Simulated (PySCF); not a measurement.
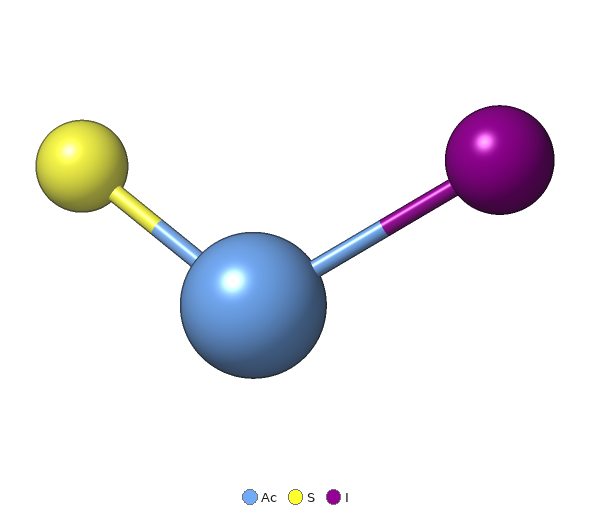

The picture shows a molecular structure as a ball-and-stick model. Every bond is drawn as one stick, whatever its order.

Charge 0, singlet. The computed structure is the end point of a PBE0/RSC97/def2-SVP with core potentials optimisation.

### Count the atoms of each element.

AcSI, 3 atoms: 1 actinium, 1 sulfur and 1 iodine.

### Count the bonded pairs by element.

1 Ac–S, 1 Ac–I. Sticks follow a distance rule.

### Which point group does it belong to?

Cs.

The search tried a few shapes and spins; others may lie lower.

Timing: the calculation behind this (3 atoms in its input) needed 96 s of wall time on 4 threads (processor not recorded).
